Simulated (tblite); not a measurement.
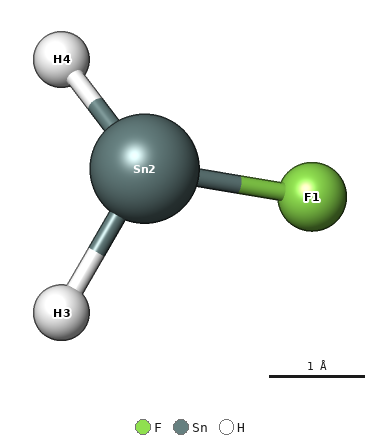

*The starting structure (ball-and-stick view, seen at a tilt; atoms are numbered from 1 in the order of the input). Sticks mark near contacts.*

Bond lengths as drawn: F–Sn 1.94 Å and H–Sn 1.75 Å.

# Molecular dynamics, with input and output: SnH₂F (charge −1) (part 1 of 2)

- system: SnH₂F, charge −1
- method: GFN2-xTB, R-SCC, ALPB solvent ether (tblite 0.8.0)

**The input (calc.py)**
```python
# GFN2-xTB molecular dynamics with ASE
import json
import numpy as np
from ase import Atoms
from rdkit import Chem
from rdkit.Chem import AllChem
from tblite.ase import TBLite
from ase.units import Debye
from ase import units
from ase.md.velocitydistribution import MaxwellBoltzmannDistribution, Stationary, ZeroRotation
from ase.md.nvtberendsen import NVTBerendsen

m = Chem.AddHs(Chem.MolFromSmiles('[F][SnH2]'))
AllChem.EmbedMolecule(m, randomSeed=6020)
AllChem.UFFOptimizeMolecule(m, maxIters=1000)
atoms = Atoms([a.GetSymbol() for a in m.GetAtoms()], positions=m.GetConformer().GetPositions())
start = atoms.get_positions()

atoms.calc = TBLite(
    method="GFN2-xTB",
    charge=-1,
    solvation=("alpb", "ether"),
    verbosity=0,
)
MaxwellBoltzmannDistribution(atoms, temperature_K=300, rng=np.random.default_rng(272))
Stationary(atoms)
ZeroRotation(atoms)
dyn = NVTBerendsen(atoms, timestep=1.0 * units.fs, temperature_K=300, taut=100 * units.fs, trajectory="md.traj", logfile="-", loginterval=10)
dyn.run(400)
print(f"E: {atoms.get_potential_energy():.6f} eV")
print(f"Dipole: {np.linalg.norm(atoms.get_dipole_moment()) / Debye:.4f} D")
for a, q in zip(atoms, atoms.get_charges()):
    print(f"{a.symbol}{a.index + 1} {q:+.4f}")
print("Final positions (angstrom):")
for a in atoms:
    print(f"{a.symbol:<2} {a.x:12.6f} {a.y:12.6f} {a.z:12.6f}")
json.dump(dict(energy=atoms.get_potential_energy(), forces=atoms.get_forces().tolist(), dipole=atoms.get_dipole_moment().tolist(), charges=atoms.get_charges().tolist(),
               symbols=atoms.get_chemical_symbols(), start=start.tolist(), final=atoms.positions.tolist()), open("results.json", "w"))
```

Machine: 1 thread of Intel Xeon @ 2.50GHz (Skylake/Cascade Lake), 64 GiB of memory available, shared host.

Command:
```bash
python calc.py
```

**Output**
```
Time[ps]      Etot[eV]     Epot[eV]     Ekin[eV]    T[K]
0.0000        -222.1506    -222.3733       0.2228   430.9
0.0100        -222.2744    -224.3218       2.0474  3959.9
0.0200        -222.3887    -222.9713       0.5826  1126.8
0.0300        -222.4043    -222.5960       0.1917   370.7
0.0400        -222.4341    -223.3914       0.9573  1851.6
0.0500        -222.5373    -222.9033       0.3661   708.0
0.0600        -222.6085    -223.8429       1.2344  2387.4
0.0700        -222.6738    -223.2602       0.5864  1134.1
0.0800        -222.7432    -223.9951       1.2519  2421.2
0.0900        -222.8118    -222.9696       0.1578   305.2
0.1000        -222.8993    -224.0716       1.1722  2267.2
0.1100        -222.9867    -224.0194       1.0327  1997.3
0.1200        -223.0520    -223.3153       0.2633   509.3
0.1300        -223.1000    -223.8355       0.7355  1422.5
0.1400        -223.1254    -223.2719       0.1465   283.3
0.1500        -223.1310    -223.5815       0.4505   871.3
0.1600        -223.1800    -223.6068       0.4268   825.4
0.1700        -223.2074    -223.9030       0.6956  1345.4
0.1800        -223.2311    -223.3350       0.1039   200.9
0.1900        -223.2240    -223.4620       0.2380   460.4
0.2000        -223.2647    -223.8753       0.6106  1180.9
0.2100        -223.2903    -223.9904       0.7001  1354.0
0.2200        -223.3210    -223.5194       0.1984   383.8
0.2300        -223.3220    -223.6158       0.2938   568.2
0.2400        -223.3614    -224.0369       0.6755  1306.5
0.2500        -223.3989    -224.1302       0.7313  1414.4
0.2600        -223.4997    -224.4157       0.9160  1771.6
0.2700        -223.5265    -223.9708       0.4443   859.4
0.2800        -223.5583    -223.8469       0.2886   558.2
0.2900        -223.5558    -223.6320       0.0761   147.2
0.3000        -223.5648    -224.0255       0.4607   891.0
0.3100        -223.5818    -223.7048       0.1230   237.9
0.3200        -223.6032    -224.0506       0.4475   865.4
0.3300        -223.6295    -224.1657       0.5362  1037.1
0.3400        -223.6804    -224.0785       0.3982   770.1
0.3500        -223.7092    -224.6166       0.9074  1755.0
0.3600        -223.7727    -224.3522       0.5795  1120.8
0.3700        -223.7962    -223.9887       0.1925   372.2
0.3800        -223.7918    -223.8846       0.0928   179.5
0.3900        -223.7947    -224.1641       0.3694   714.5
0.4000        -223.8423    -224.6100       0.7678  1484.9
E: -224.610043 eV
Dipole: 7.0459 D
F1 -0.4332
Sn2 +0.8360
H3 -0.7152
H4 -0.6876
Final positions (angstrom):
F      2.067743    -0.087469    -0.070303
Sn    -0.099923    -0.038838     0.421995
H     -2.364642    -1.297743     0.502895
H     -0.455269     2.022184     1.474892
```

**Trajectory as extended XYZ (Å, eV, eV/Å), 41 frames, from step=0 to step=400**
```
4
Properties=species:S:1:pos:R:3:forces:R:3 step=0 time_fs=0.0 energy=-222.37335 temperature=430.9
F     1.7500   -0.3847   -0.1365    2.4988  -0.5436  -1.7895
Sn   -0.0587    0.0117    0.4521   -0.1977   0.0290   5.8212
H    -1.1529   -1.2096   -0.1615   -1.5661  -1.6515  -2.0200
H    -0.5385    1.5826   -0.1541   -0.7350   2.1660  -2.0116
4
Properties=species:S:1:pos:R:3:forces:R:3 step=10 time_fs=10.0 energy=-224.32183 temperature=3959.9
F     1.7585   -0.3840   -0.1424    1.7292  -0.3750  -0.4972
Sn   -0.0515    0.0120    0.4600   -2.1611   0.3465   0.0692
H    -1.9499   -2.1003   -0.6184    0.3581   0.4436   0.2375
H    -0.7438    2.4234   -0.5240    0.0738  -0.4151   0.1906
4
Properties=species:S:1:pos:R:3:forces:R:3 step=20 time_fs=20.0 energy=-222.97132 temperature=1126.8
F     1.8503   -0.4007   -0.1762    0.2800  -0.0842   0.0438
Sn   -0.0586    0.0133    0.4724   -0.8511   0.4224  -0.7540
H    -2.6096   -2.8048   -1.0205    0.3786   0.4267   0.2912
H    -0.9741    3.2959   -0.9447    0.1925  -0.7649   0.4190
4
Properties=species:S:1:pos:R:3:forces:R:3 step=30 time_fs=30.0 energy=-222.59596 temperature=370.7
F     1.9550   -0.4215   -0.2076   -0.7377   0.1185   0.3884
Sn   -0.0726    0.0180    0.4787    0.3112   0.5544  -1.0109
H    -2.8978   -3.0954   -1.1444    0.2159   0.2175   0.1709
H    -1.0144    3.4241   -0.9692    0.2106  -0.8903   0.4517
4
Properties=species:S:1:pos:R:3:forces:R:3 step=40 time_fs=40.0 energy=-223.39144 temperature=1851.6
F     2.0242   -0.4367   -0.2200   -0.9770   0.1550   0.4521
Sn   -0.0844    0.0269    0.4768    0.6651   0.5625  -0.9875
H    -2.9669   -3.1505   -1.0930    0.1222   0.1279   0.1170
H    -0.8560    2.7119   -0.5665    0.1897  -0.8454   0.4183
4
Properties=species:S:1:pos:R:3:forces:R:3 step=50 time_fs=50.0 energy=-222.90332 temperature=708.0
F     2.0427   -0.4424   -0.2107   -0.7232   0.5061   0.1213
Sn   -0.0902    0.0379    0.4682    1.9102  -5.3414   1.2439
H    -2.9206   -3.0910   -0.9406   -0.0066   0.0204   0.0014
H    -0.5698    1.4690    0.1262   -1.1804   4.8149  -1.3666
4
Properties=species:S:1:pos:R:3:forces:R:3 step=60 time_fs=60.0 energy=-223.84286 temperature=2387.4
F     2.0201   -0.4287   -0.1904   -0.8065   0.1646   0.3055
Sn   -0.0852    0.0258    0.4625    0.4530   0.2581  -0.5164
H    -2.8396   -2.9901   -0.7615    0.1916   0.2068   0.1118
H    -0.8158    2.5372    0.2344    0.1619  -0.6294   0.0992
4
Properties=species:S:1:pos:R:3:forces:R:3 step=70 time_fs=70.0 energy=-223.26022 temperature=1134.1
F     1.9605   -0.4050   -0.1575   -0.4753   0.0946   0.1929
Sn   -0.0760    0.0108    0.4543   -0.2036   0.1614  -0.4643
H    -2.5829   -2.6831   -0.4886    0.4954   0.5660   0.2239
H    -1.0350    3.5485    0.3035    0.1835  -0.8220   0.0475
4
Properties=species:S:1:pos:R:3:forces:R:3 step=80 time_fs=80.0 energy=-223.99508 temperature=2421.2
F     1.8825   -0.3782   -0.1171    0.4721  -0.1159  -0.1206
Sn   -0.0688   -0.0022    0.4431   -0.9734   0.0856  -0.0065
H    -1.9100   -1.8902   -0.0422    0.4119   0.4373   0.1158
H    -1.0791    3.7843    0.4214    0.0893  -0.4069   0.0113
4
Properties=species:S:1:pos:R:3:forces:R:3 step=90 time_fs=90.0 energy=-222.96963 temperature=305.2
F     1.8332   -0.3624   -0.0865    1.6550  -0.9731  -0.6478
Sn   -0.0673   -0.0097    0.4333    0.9702   4.6699   1.0222
H    -1.2074   -1.1553    0.4107   -2.6161  -3.6625  -0.3617
H    -1.0371    3.6348    0.5447   -0.0092  -0.0342  -0.0126
4
Properties=species:S:1:pos:R:3:forces:R:3 step=100 time_fs=100.0 energy=-224.07156 temperature=2267.2
F     1.8551   -0.3807   -0.0820    0.8911  -0.1763  -0.2343
Sn   -0.0662    0.0054    0.4298   -1.2667   0.2316   0.3100
H    -1.8054   -2.2963    0.6232    0.2915   0.5474  -0.0352
H    -0.9723    3.3416    0.6572    0.0841  -0.6027  -0.0405
4
Properties=species:S:1:pos:R:3:forces:R:3 step=110 time_fs=110.0 energy=-224.01939 temperature=1997.3
F     1.9203   -0.4092   -0.0900    0.1542   0.0220  -0.0368
Sn   -0.0738    0.0243    0.4289   -0.4669   0.1843   0.1246
H    -2.2848   -3.1880    0.7977    0.1817   0.3574  -0.0285
H    -0.8305    2.5428    0.7344    0.1309  -0.5637  -0.0593
4
Properties=species:S:1:pos:R:3:forces:R:3 step=120 time_fs=120.0 energy=-223.31530 temperature=509.3
F     1.9935   -0.4342   -0.1000    0.0760   0.4020   0.0496
Sn   -0.0847    0.0408    0.4287    0.5930  -3.3832  -0.7017
H    -2.5684   -3.6957    0.9421   -0.0643  -0.0046   0.0192
H    -0.6478    1.5824    0.8042   -0.6047   2.9859   0.6328
4
Properties=species:S:1:pos:R:3:forces:R:3 step=130 time_fs=130.0 energy=-223.83554 temperature=1422.5
F     2.0592   -0.4425   -0.1061   -0.9172   0.2569   0.2216
Sn   -0.0920    0.0399    0.4250    0.7849   0.1918  -0.0519
H    -2.8354   -4.1328    1.0839   -0.0035   0.0186  -0.0011
H    -0.7625    2.2734    1.2163    0.1358  -0.4673  -0.1686
4
Properties=species:S:1:pos:R:3:forces:R:3 step=140 time_fs=140.0 energy=-223.27194 temperature=283.3
F     2.0812   -0.4366   -0.1015   -1.1184   0.2542   0.2444
Sn   -0.0928    0.0377    0.4203    0.8639   0.6093   0.1578
H    -3.1050   -4.5364    1.2223    0.0452   0.1145  -0.0166
H    -0.8111    2.8299    1.5398    0.2092  -0.9780  -0.3856
4
Properties=species:S:1:pos:R:3:forces:R:3 step=150 time_fs=150.0 energy=-223.58148 temperature=871.3
F     2.0480   -0.4182   -0.0850   -0.8977   0.1894   0.1810
Sn   -0.0867    0.0402    0.4169    0.6682   0.4299   0.1957
H    -3.3339   -4.8376    1.3461    0.0853   0.1533  -0.0301
H    -0.6674    2.4925    1.5080    0.1442  -0.7727  -0.3465
4
Properties=species:S:1:pos:R:3:forces:R:3 step=160 time_fs=160.0 energy=-223.60681 temperature=825.4
F     1.9731   -0.3902   -0.0597   -0.0536   0.3241   0.1559
Sn   -0.0758    0.0447    0.4145   -0.0438  -2.0445  -0.9428
H    -3.4785   -4.9899    1.4393    0.0539   0.0927  -0.0165
H    -0.3995    1.5826    1.2180    0.0435   1.6276   0.8034
4
Properties=species:S:1:pos:R:3:forces:R:3 step=170 time_fs=170.0 energy=-223.90301 temperature=1345.4
F     1.8941   -0.3494   -0.0282    0.3959  -0.0464  -0.0913
Sn   -0.0653    0.0362    0.4061   -0.4747   0.0038   0.1803
H    -3.5631   -5.0430    1.5115    0.0636   0.1013  -0.0270
H    -0.0625    1.8642    1.5400    0.0152  -0.0588  -0.0620
4
Properties=species:S:1:pos:R:3:forces:R:3 step=180 time_fs=180.0 energy=-223.33497 temperature=200.9
F     1.8410   -0.3107   -0.0018    1.1119  -0.3328  -0.3606
Sn   -0.0594    0.0251    0.3979   -0.9384   0.9936   0.9079
H    -3.5877   -5.0004    1.5584    0.0687   0.1164  -0.0297
H     0.2690    2.4034    1.9664   -0.2422  -0.7771  -0.5176
4
Properties=species:S:1:pos:R:3:forces:R:3 step=190 time_fs=190.0 energy=-223.46203 temperature=460.4
F     1.8412   -0.2870    0.0076    1.1599  -0.3467  -0.3833
Sn   -0.0608    0.0214    0.3966   -0.9320   0.9240   0.8978
H    -3.5444   -4.8406    1.5771    0.0771   0.1242  -0.0342
H     0.3826    2.2303    1.9208   -0.3050  -0.7015  -0.4803
4
Properties=species:S:1:pos:R:3:forces:R:3 step=200 time_fs=200.0 energy=-223.87526 temperature=1180.9
F     1.8958   -0.2792   -0.0009    0.4549  -0.0224  -0.0713
Sn   -0.0693    0.0244    0.4020   -0.7281  -0.7842  -0.4085
H    -3.4281   -4.5637    1.5639    0.0763   0.1120  -0.0283
H     0.2391    1.4578    1.4651    0.1969   0.6946   0.5081
```

Cost: the tblite run behind this (4 atoms in its input) needed 2.5 s of wall time on one thread of Intel Xeon Platinum 8259CL (Skylake/Cascade Lake). The machine was shared, so the time is rough.
